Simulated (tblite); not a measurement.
Geometry relaxation, with input and output: C₄H₁₁NOSi₃ (part 1 of 3)

- system: C₄H₁₁NOSi₃
- method: GFN2-xTB geometry optimisation, gas phase (tblite 0.8.0)

It belongs to a series of runs on one base structure; here: H on Si replaced by N(SiH3)2.

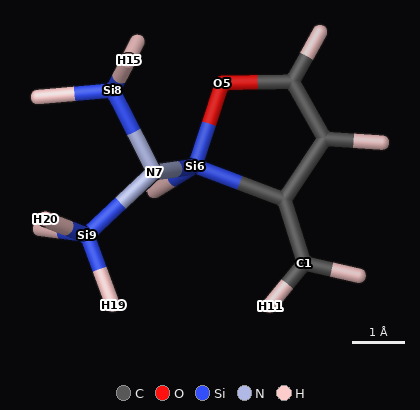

The starting structure (stick view, seen at a tilt; atoms are numbered from 1 in the order of the input). Bond lengths as drawn: C–C 1.28 to 1.44 Å, C–H 1.07 to 1.12 Å, C–O 1.37 Å, C–Si 1.87 Å, H–Si 1.46 to 1.48 Å, N–Si 1.77 to 1.80 Å and O–Si 1.72 Å.

### Summary

| quantity | value |
| --- | --- |
| outcome | converged |
| total energy | −718.9830 eV |
| hardware | 1 CPU thread, shared host |
| wall time | 2.9 s |
| peak memory | 0.18 GiB |

### Input
```
{"job": {"kind": "relax", "xc": "GFN2-xTB", "basis": "xTB"}, "charge": 0, "multiplicity": 1}
C     -2.271400    -1.742000     0.025800
C     -1.863300    -0.504300    -0.067500
C     -2.541300     0.637900    -0.611500
C     -1.918100     1.759500    -0.585400
O     -0.668300     1.796100    -0.026300
Si    -0.237100     0.213600     0.496800
N      1.142000    -0.314100    -0.477800
Si     2.112500     1.168100    -0.807800
Si     2.241300    -1.440200     0.396800
H     -3.261300    -2.017900    -0.338000
H     -1.685600    -2.528900     0.460900
H     -3.571900     0.523000    -1.038200
H     -2.379800     2.699100    -0.975500
H     -0.036600     0.114000     1.938100
H      2.430900     1.334000    -2.222600
H      3.345800     1.167100     0.000500
H      1.320900     2.350800    -0.399900
H      2.596600    -0.950300     1.733200
H      1.733300    -2.807100     0.453200
H      3.506400    -1.447600    -0.367500
```

The first line tells a small driver script what to run in tblite; the rest is the geometry in Å.

Launched with:
```bash
OMP_NUM_THREADS=1 python <driver script> task.json out
```

### Log
```
step      E/eV     max force
  0    -717.91592    4.547
  1    -718.06454    3.398
  2    -718.21837    1.319
  3    -718.31478    1.264
  4    -718.39673    1.395
  5    -718.49001    0.797
  6    -718.53431    0.627
  7    -718.57546    0.596
  8    -718.61692    0.684
  9    -718.65310    0.365
 10    -718.67946    0.421
 11    -718.71003    0.504
 12    -718.74530    0.666
 13    -718.77847    0.487
 14    -718.79945    0.332
 15    -718.81142    0.265
 16    -718.82320    0.287
 17    -718.83636    0.307
 18    -718.84694    0.227
 19    -718.85451    0.197
 20    -718.86088    0.200
 21    -718.86718    0.205
 22    -718.87221    0.157
 23    -718.87535    0.114
 24    -718.87769    0.123
 25    -718.88031    0.134
 26    -718.88329    0.145
 27    -718.88582    0.140
 28    -718.88764    0.099
 29    -718.88923    0.094
 30    -718.89105    0.106
 31    -718.89308    0.121
 32    -718.89531    0.118
 33    -718.89811    0.127
 34    -718.90203    0.180
 35    -718.90719    0.201
 36    -718.91268    0.187
 37    -718.91735    0.182
 38    -718.92109    0.137
 39    -718.92433    0.127
 40    -718.92703    0.113
 41    -718.92909    0.116
 42    -718.93086    0.095
 43    -718.93259    0.101
 44    -718.93403    0.074
 45    -718.93499    0.060
 46    -718.93565    0.062
 47    -718.93627    0.060
 48    -718.93688    0.065
 49    -718.93730    0.049
 50    -718.93755    0.030
 51    -718.93772    0.034
 52    -718.93789    0.028
 53    -718.93802    0.023
 54    -718.93809    0.016
 55    -718.93814    0.015
 56    -718.93820    0.019
 57    -718.93828    0.019
 58    -718.93835    0.016
 59    -718.93840    0.015
 60    -718.93843    0.016
 61    -718.93848    0.016
 62    -718.93853    0.020
 63    -718.93861    0.020
 64    -718.93870    0.022
 65    -718.93880    0.025
 66    -718.93891    0.027
 67    -718.93904    0.033
 68    -718.93919    0.034
 69    -718.93936    0.032
 70    -718.93957    0.044
 71    -718.93981    0.044
 72    -718.94008    0.035
 73    -718.94035    0.039
 74    -718.94062    0.039
 75    -718.94093    0.052
 76    -718.94139    0.056
 77    -718.94206    0.062
 78    -718.94293    0.073
 79    -718.94390    0.084
 80    -718.94500    0.077
 81    -718.94604    0.095
 82    -718.94645    0.180
 83    -718.94922    0.121
 84    -718.95141    0.090
 85    -718.95564    0.104
 86    -718.95706    0.109
 87    -718.95924    0.096
 88    -718.96159    0.087
 89    -718.96287    0.094
 90    -718.96219    0.146
 91    -718.96433    0.065
 92    -718.96488    0.050
 93    -718.96622    0.066
 94    -718.96683    0.062
 95    -718.96830    0.073
 96    -718.96961    0.084
 97    -718.97099    0.066
 98    -718.97175    0.071
 99    -718.97248    0.061
100    -718.97310    0.064
101    -718.97367    0.054
102    -718.97421    0.053
103    -718.97494    0.060
104    -718.97573    0.078
105    -718.97684    0.068
106    -718.97787    0.066
107    -718.97861    0.066
108    -718.97912    0.065
109    -718.97966    0.061
110    -718.98022    0.050
111    -718.98070    0.040
112    -718.98088    0.037
113    -718.98114    0.038
114    -718.98128    0.021
115    -718.98138    0.021
116    -718.98144    0.020
117    -718.98151    0.018
118    -718.98157    0.015
119    -718.98163    0.016
120    -718.98168    0.016
121    -718.98172    0.016
122    -718.98175    0.012
123    -718.98178    0.012
124    -718.98182    0.014
125    -718.98186    0.017
126    -718.98193    0.020
127    -718.98200    0.020
128    -718.98207    0.020
129    -718.98213    0.021
130    -718.98218    0.014
131    -718.98222    0.017
132    -718.98227    0.019
133    -718.98233    0.022
134    -718.98241    0.023
135    -718.98252    0.020
136    -718.98262    0.019
137    -718.98269    0.017
138    -718.98274    0.014
139    -718.98278    0.015
140    -718.98281    0.014
141    -718.98285    0.014
142    -718.98288    0.015
143    -718.98292    0.011
144    -718.98295    0.011
145    -718.98297    0.010
```

### Trajectory as extended XYZ (Å, eV, eV/Å), 24 of the 146 frames kept, from step=0 to step=145
```
20
Properties=species:S:1:pos:R:3:forces:R:3 step=0 energy=-717.91592
C    -2.2714   -1.7420    0.0258   -1.2320  -1.1770  -0.2170
C    -1.8633   -0.5043   -0.0675    1.0600   0.8020   0.2000
C    -2.5413    0.6379   -0.6115   -3.4560  -2.8160  -0.8940
C    -1.9181    1.7595   -0.5854    1.1270   3.0760   0.0940
O    -0.6683    1.7961   -0.0263   -0.5430  -0.8140   0.2360
Si   -0.2371    0.2136    0.4968    0.4060   0.4170  -0.9620
N     1.1420   -0.3141   -0.4778    0.9480   0.6600   1.5060
Si    2.1125    1.1681   -0.8078   -0.2980   0.5020   0.0160
Si    2.2413   -1.4402    0.3968   -0.0520   0.1150  -0.7530
H    -3.2613   -2.0179   -0.3380    0.2030  -0.0920   0.1010
H    -1.6856   -2.5289    0.4609    0.0940  -0.0100   0.0140
H    -3.5719    0.5230   -1.0382    1.0490   0.1690   0.3820
H    -2.3798    2.6991   -0.9755    0.9360  -0.6380   0.4940
H    -0.0366    0.1140    1.9381   -0.0180   0.3320   0.0890
H     2.4309    1.3340   -2.2226   -0.0560  -0.3340  -0.0580
H     3.3458    1.1671    0.0005   -0.1230   0.0220  -0.1340
H     1.3209    2.3508   -0.3999    0.6600  -0.2310  -0.1690
H     2.5966   -0.9503    1.7332   -0.1660  -0.0490   0.0360
H     1.7333   -2.8071    0.4532   -0.2690   0.1360  -0.0110
H     3.5064   -1.4476   -0.3675   -0.2680  -0.0700   0.0310
20
Properties=species:S:1:pos:R:3:forces:R:3 step=6 energy=-718.53431
C    -2.3110   -1.7710    0.0178   -0.1680  -0.5910  -0.0340
C    -1.8590   -0.5354   -0.0961    0.0500   0.3470  -0.1460
C    -2.6170    0.5798   -0.6323    0.1170   0.2250  -0.0400
C    -1.9570    1.7350   -0.5511    0.0480  -0.0820  -0.0450
O    -0.7278    1.7333    0.0044    0.2200   0.1320   0.0640
Si   -0.2250    0.2225    0.4569   -0.2200  -0.3270   0.1310
N     1.2850   -0.1705   -0.2827   -0.3020  -0.1190  -0.1170
Si    2.1515    1.2414   -0.8238    0.1430   0.2080  -0.0120
Si    2.2638   -1.4534    0.3763    0.0160   0.0900   0.1180
H    -3.2940   -2.0552   -0.3346    0.0570  -0.0300   0.1270
H    -1.6910   -2.5372    0.4514   -0.0870  -0.1110  -0.0590
H    -3.6000    0.5081   -1.0566   -0.0610  -0.1570  -0.0230
H    -2.2496    2.7040   -0.9174   -0.2050   0.0460   0.0360
H    -0.0510    0.1960    1.9053   -0.1150   0.1410   0.1870
H     2.4131    1.2543   -2.2491   -0.0310  -0.2000  -0.2500
H     3.3487    1.1850   -0.0245    0.5960   0.1740   0.0870
H     1.4031    2.3961   -0.4155   -0.0110   0.4770  -0.0430
H     2.5612   -0.9821    1.7198    0.1210  -0.1400   0.3420
H     1.6603   -2.7739    0.4379   -0.2790   0.0240  -0.1300
H     3.4906   -1.4658   -0.3989    0.1100  -0.1050  -0.1930
20
Properties=species:S:1:pos:R:3:forces:R:3 step=13 energy=-718.77847
C    -2.3378   -1.8248   -0.0170   -0.0400  -0.0990   0.0950
C    -1.8716   -0.5813   -0.1344    0.2490  -0.0070   0.0670
C    -2.6035    0.5650   -0.6571   -0.1520  -0.4570   0.0700
C    -1.9457    1.7142   -0.5444    0.0490   0.1610   0.0780
O    -0.7244    1.6928    0.0244    0.0760   0.4020  -0.1200
Si   -0.2373    0.1820    0.4888   -0.0990  -0.0180   0.0970
N     1.3304   -0.0734   -0.2100   -0.1250   0.0150   0.2970
Si    2.2224    1.3249   -0.7948    0.1320  -0.0270  -0.1730
Si    2.2689   -1.4092    0.4031   -0.0150  -0.0760   0.2320
H    -3.3431   -2.1233   -0.2973    0.1660   0.1850  -0.0580
H    -1.7289   -2.6091    0.4092   -0.0260   0.0760  -0.0720
H    -3.5906    0.4644   -1.0716    0.0120   0.0420  -0.0640
H    -2.2792    2.6980   -0.8515    0.0100  -0.1460   0.0290
H    -0.1488    0.2935    1.9631   -0.0700  -0.1350  -0.1990
H     2.3699    1.1144   -2.2456    0.0050   0.0280   0.1280
H     3.5254    1.3076   -0.1040   -0.1110   0.0570  -0.1280
H     1.5354    2.5715   -0.4951    0.0470   0.0040  -0.0210
H     2.6054   -1.1159    1.8169    0.0150  -0.1110  -0.2640
H     1.4998   -2.6514    0.3544   -0.1320   0.0830  -0.0320
H     3.4482   -1.5295   -0.4500    0.0090   0.0250   0.0380
20
Properties=species:S:1:pos:R:3:forces:R:3 step=19 energy=-718.85451
C    -2.3224   -1.8437   -0.0079    0.0700   0.0320  -0.0790
C    -1.8347   -0.6089   -0.1311    0.0430   0.0790   0.0420
C    -2.5881    0.5250   -0.6406   -0.0090  -0.0040  -0.0360
C    -1.9521    1.6902   -0.5257   -0.0600   0.1130  -0.0780
O    -0.7130    1.7292    0.0006   -0.1130  -0.1140   0.0230
Si   -0.2490    0.2190    0.5050    0.1520  -0.0400   0.0730
N     1.3558   -0.0025   -0.0846    0.1710   0.0820  -0.0530
Si    2.2445    1.3399   -0.7944    0.0840   0.0660  -0.0550
Si    2.2467   -1.4085    0.4259   -0.0160  -0.0270   0.0130
H    -3.3309   -2.0870   -0.3133    0.0600   0.0170  -0.0180
H    -1.7335   -2.6554    0.3840    0.0150   0.0230   0.0220
H    -3.5639    0.4423   -1.0879    0.0070  -0.0790   0.0610
H    -2.3265    2.6533   -0.8254   -0.0860   0.1060  -0.0670
H    -0.2289    0.2811    1.9659   -0.0570  -0.0390   0.1510
H     2.3517    1.0523   -2.2278   -0.0270  -0.0070  -0.0210
H     3.5833    1.3810   -0.1872   -0.0690  -0.0780  -0.0100
H     1.6226    2.6347   -0.5498   -0.0580  -0.0660   0.0020
H     2.6517   -1.2180    1.8213    0.0110  -0.0470   0.0100
H     1.3686   -2.5652    0.3041   -0.0890  -0.0360   0.0070
H     3.4131   -1.5482   -0.4442   -0.0300   0.0190   0.0110
20
Properties=species:S:1:pos:R:3:forces:R:3 step=25 energy=-718.88031
C    -2.2894   -1.8339   -0.0206    0.0370   0.0240   0.0090
C    -1.8026   -0.5975   -0.1207   -0.0640   0.0130  -0.0590
C    -2.5809    0.5161   -0.6405    0.0480   0.1030  -0.0110
C    -1.9682    1.6962   -0.5348    0.0100  -0.0440   0.0280
O    -0.7294    1.7376    0.0029   -0.0230  -0.0040   0.0560
Si   -0.2289    0.2397    0.5306   -0.0420   0.1200  -0.0410
N     1.3878    0.0322   -0.0432   -0.0390   0.0370  -0.0130
Si    2.2628    1.3523   -0.8153   -0.0570  -0.0510   0.1070
Si    2.2286   -1.4182    0.4353   -0.0160   0.0530  -0.0730
H    -3.2970   -2.0622   -0.3334   -0.0020  -0.0250  -0.0560
H    -1.7229   -2.6536    0.3813    0.1000  -0.0180   0.0280
H    -3.5593    0.4019   -1.0754    0.0340  -0.0550   0.0340
H    -2.3611    2.6566   -0.8384    0.0490  -0.0590   0.0050
H    -0.2663    0.2558    1.9988    0.0280   0.0280   0.0140
H     2.3401    1.0365   -2.2424   -0.0110   0.0000  -0.0560
H     3.5975    1.3761   -0.2104    0.0220  -0.0280  -0.0200
H     1.6201    2.6357   -0.5647   -0.0170  -0.0450  -0.0220
H     2.6672   -1.2695    1.8229   -0.0230  -0.0440   0.0710
H     1.3034   -2.5413    0.2937    0.0050   0.0280   0.0130
H     3.3934   -1.5499   -0.4383   -0.0400  -0.0330  -0.0140
20
Properties=species:S:1:pos:R:3:forces:R:3 step=32 energy=-718.89531
C    -2.2480   -1.8336   -0.0308    0.0430   0.0340  -0.0210
C    -1.7837   -0.5878   -0.1218    0.0300   0.0260   0.0470
C    -2.5679    0.5168   -0.6463   -0.0210  -0.0070   0.0290
C    -1.9773    1.7061   -0.5273    0.0030  -0.0460  -0.0050
O    -0.7522    1.7655    0.0405    0.0080   0.0050  -0.0010
Si   -0.2362    0.2711    0.5534    0.0310   0.0430   0.0350
N     1.3824    0.0613   -0.0135    0.0060  -0.0880   0.0150
Si    2.2657    1.3447   -0.8200   -0.0520  -0.0150   0.0000
Si    2.2054   -1.4064    0.4395   -0.0220  -0.0880   0.0180
H    -3.2450   -2.0731   -0.3753    0.0800  -0.0830   0.0150
H    -1.6629   -2.6372    0.3846   -0.0230   0.0230  -0.0370
H    -3.5455    0.3619   -1.0649   -0.0180   0.0750  -0.0890
H    -2.3645    2.6608   -0.8516   -0.0130  -0.0390   0.0330
H    -0.2701    0.2708    2.0205    0.0200   0.0400   0.0260
H     2.3214    1.0296   -2.2487   -0.0050  -0.0330  -0.0620
H     3.6100    1.3531   -0.2439    0.0470   0.0030   0.0110
H     1.6067    2.6159   -0.5854   -0.0160   0.0890   0.0190
H     2.6475   -1.3301    1.8385   -0.0340   0.0330  -0.0560
H     1.2549   -2.5079    0.2922   -0.0040   0.0130  -0.0050
H     3.3544   -1.5708   -0.4523   -0.0590   0.0160   0.0290
20
Properties=species:S:1:pos:R:3:forces:R:3 step=38 energy=-718.92109
C    -2.1229   -1.8370   -0.0584   -0.0410  -0.0370   0.0110
C    -1.7506   -0.5579   -0.0846    0.0440  -0.0480   0.0020
C    -2.5534    0.5210   -0.6375    0.0410  -0.0790  -0.0400
C    -1.9916    1.7215   -0.5040    0.0230   0.0120   0.0150
O    -0.7940    1.8182    0.1158    0.0580   0.0540  -0.0330
Si   -0.2383    0.3382    0.6253   -0.0420  -0.0470   0.0490
N     1.3705    0.0792    0.0433   -0.0840   0.0800  -0.0480
Si    2.2412    1.3234   -0.8321    0.0630   0.0500  -0.1110
Si    2.1309   -1.4334    0.4537   -0.0780   0.0400  -0.0090
H    -3.0713   -2.1594   -0.4643    0.0090   0.0220  -0.0110
H    -1.5117   -2.6115    0.3756    0.0370   0.0790  -0.0280
H    -3.4993    0.3628   -1.1251    0.0130  -0.0340   0.0110
H    -2.3935    2.6590   -0.8551    0.0040   0.0320   0.0430
H    -0.2454    0.3615    2.0901   -0.0010   0.0270   0.0350
H     2.2722    0.9929   -2.2672   -0.0680  -0.0310   0.0680
H     3.6197    1.3123   -0.3278   -0.0630   0.0280   0.0360
H     1.5946    2.6128   -0.6167    0.0600  -0.0440   0.0250
H     2.5742   -1.4151    1.8502    0.0110   0.0410  -0.0110
H     1.1242   -2.4708    0.2813   -0.0570  -0.1180  -0.0060
H     3.2395   -1.6071   -0.4752    0.0710  -0.0270   0.0010
20
Properties=species:S:1:pos:R:3:forces:R:3 step=44 energy=-718.93403
C    -2.0806   -1.8395   -0.0664    0.0540   0.0400  -0.0140
C    -1.7334   -0.5532   -0.0726   -0.0420   0.0420  -0.0430
C    -2.5326    0.5189   -0.6432   -0.0120   0.0550   0.0030
C    -1.9880    1.7277   -0.4950    0.0170   0.0000  -0.0020
O    -0.7965    1.8379    0.1360   -0.0240  -0.0210   0.0200
Si   -0.2462    0.3593    0.6622    0.0240   0.0300  -0.0430
N     1.3397    0.0830    0.0321    0.0410  -0.0170  -0.0210
Si    2.2289    1.3149   -0.8494   -0.0200  -0.0200   0.0650
Si    2.0801   -1.4408    0.4431    0.0120   0.0000  -0.0320
H    -3.0043   -2.1916   -0.5021    0.0210   0.0330   0.0000
H    -1.4385   -2.5834    0.3705   -0.0180  -0.0660   0.0270
H    -3.4712    0.3589   -1.1459    0.0320  -0.0530   0.0250
H    -2.3978    2.6665   -0.8391    0.0170  -0.0430   0.0230
H    -0.2267    0.4100    2.1258   -0.0270   0.0080   0.0060
H     2.2308    0.9688   -2.2753   -0.0320  -0.0230  -0.0060
H     3.6026    1.3014   -0.3327   -0.0420   0.0040  -0.0040
H     1.6001    2.6063   -0.6107    0.0280   0.0080  -0.0080
H     2.5371   -1.4106    1.8356   -0.0240   0.0280   0.0050
H     1.0845   -2.4988    0.2822    0.0080   0.0080  -0.0070
H     3.2070   -1.6250   -0.4679   -0.0110  -0.0130   0.0050
20
Properties=species:S:1:pos:R:3:forces:R:3 step=50 energy=-718.93755
C    -2.0513   -1.8368   -0.0746   -0.0160  -0.0060   0.0070
C    -1.7183   -0.5471   -0.0728    0.0160  -0.0150   0.0090
C    -2.5240    0.5187   -0.6439    0.0230  -0.0090   0.0030
C    -1.9870    1.7299   -0.4898   -0.0210  -0.0090   0.0050
O    -0.8017    1.8474    0.1509   -0.0110  -0.0050  -0.0120
Si   -0.2434    0.3715    0.6718    0.0070   0.0200   0.0080
N     1.3384    0.0865    0.0384    0.0050  -0.0120   0.0000
Si    2.2227    1.3117   -0.8508   -0.0060   0.0010   0.0080
Si    2.0646   -1.4456    0.4393    0.0150  -0.0070  -0.0020
H    -2.9702   -2.1889   -0.5186   -0.0150   0.0090  -0.0240
H    -1.4208   -2.5864    0.3716    0.0050   0.0060   0.0040
H    -3.4571    0.3370   -1.1484    0.0180   0.0200   0.0050
H    -2.4012    2.6667   -0.8287   -0.0100   0.0040  -0.0030
H    -0.2374    0.4296    2.1355    0.0000  -0.0040   0.0030
H     2.2014    0.9477   -2.2718   -0.0140  -0.0030  -0.0130
H     3.5962    1.3026   -0.3420    0.0150  -0.0150   0.0030
H     1.6163    2.6138   -0.6174   -0.0120   0.0150  -0.0040
H     2.5168   -1.4129    1.8326   -0.0160   0.0120   0.0160
H     1.0601   -2.4942    0.2748    0.0140   0.0040  -0.0060
H     3.1906   -1.6406   -0.4689    0.0010  -0.0070  -0.0080
20
Properties=species:S:1:pos:R:3:forces:R:3 step=57 energy=-718.93828
C    -2.0497   -1.8364   -0.0745    0.0000  -0.0020  -0.0080
C    -1.7134   -0.5476   -0.0710    0.0140  -0.0060   0.0100
C    -2.5187    0.5170   -0.6435    0.0010  -0.0070   0.0010
C    -1.9874    1.7297   -0.4876    0.0030   0.0000   0.0000
O    -0.8019    1.8501    0.1519    0.0100  -0.0070   0.0060
Si   -0.2408    0.3753    0.6741   -0.0030  -0.0070   0.0160
N     1.3393    0.0851    0.0380   -0.0140   0.0050   0.0120
Si    2.2208    1.3119   -0.8510   -0.0060  -0.0020  -0.0120
Si    2.0666   -1.4466    0.4395   -0.0030   0.0040  -0.0010
H    -2.9667   -2.1829   -0.5282    0.0050  -0.0020   0.0030
H    -1.4211   -2.5873    0.3733   -0.0150   0.0050  -0.0050
H    -3.4510    0.3366   -1.1482   -0.0100   0.0000  -0.0090
H    -2.4062    2.6642   -0.8269   -0.0030   0.0140   0.0000
H    -0.2380    0.4316    2.1388    0.0060   0.0020  -0.0150
H     2.1904    0.9459   -2.2722   -0.0030   0.0060  -0.0030
H     3.5947    1.2958   -0.3432    0.0110  -0.0050  -0.0060
H     1.6159    2.6160   -0.6193    0.0000   0.0010   0.0000
H     2.5069   -1.4059    1.8367   -0.0020   0.0000   0.0040
H     1.0642   -2.4962    0.2711    0.0070  -0.0010  -0.0020
H     3.1911   -1.6457   -0.4705    0.0020   0.0030   0.0100
20
Properties=species:S:1:pos:R:3:forces:R:3 step=63 energy=-718.93861
C    -2.0470   -1.8365   -0.0783   -0.0100  -0.0080   0.0090
C    -1.7114   -0.5477   -0.0687   -0.0080  -0.0010  -0.0080
C    -2.5162    0.5166   -0.6435   -0.0030   0.0020  -0.0050
C    -1.9865    1.7298   -0.4860    0.0020   0.0020   0.0040
O    -0.8020    1.8495    0.1557   -0.0020   0.0180   0.0050
Si   -0.2416    0.3758    0.6795    0.0010  -0.0020  -0.0080
N     1.3380    0.0882    0.0427    0.0110  -0.0110  -0.0130
Si    2.2180    1.3102   -0.8540    0.0050   0.0050  -0.0090
Si    2.0649   -1.4443    0.4412    0.0020  -0.0120   0.0160
H    -2.9619   -2.1824   -0.5361   -0.0060   0.0020  -0.0080
H    -1.4242   -2.5891    0.3734    0.0080  -0.0020  -0.0010
H    -3.4472    0.3365   -1.1514   -0.0020  -0.0050  -0.0010
H    -2.4064    2.6650   -0.8238    0.0080  -0.0030   0.0020
H    -0.2327    0.4356    2.1421   -0.0030  -0.0010   0.0180
H     2.1812    0.9482   -2.2766   -0.0060   0.0000   0.0070
H     3.5952    1.2873   -0.3519   -0.0090   0.0010  -0.0150
H     1.6156    2.6154   -0.6205    0.0060  -0.0010   0.0030
H     2.4983   -1.4027    1.8409   -0.0020  -0.0030  -0.0030
H     1.0688   -2.4993    0.2674   -0.0010   0.0060  -0.0010
H     3.1921   -1.6453   -0.4647    0.0070   0.0120   0.0080
```

Hardware: one thread of Arm Neoverse N1. The machine was shared with other jobs.
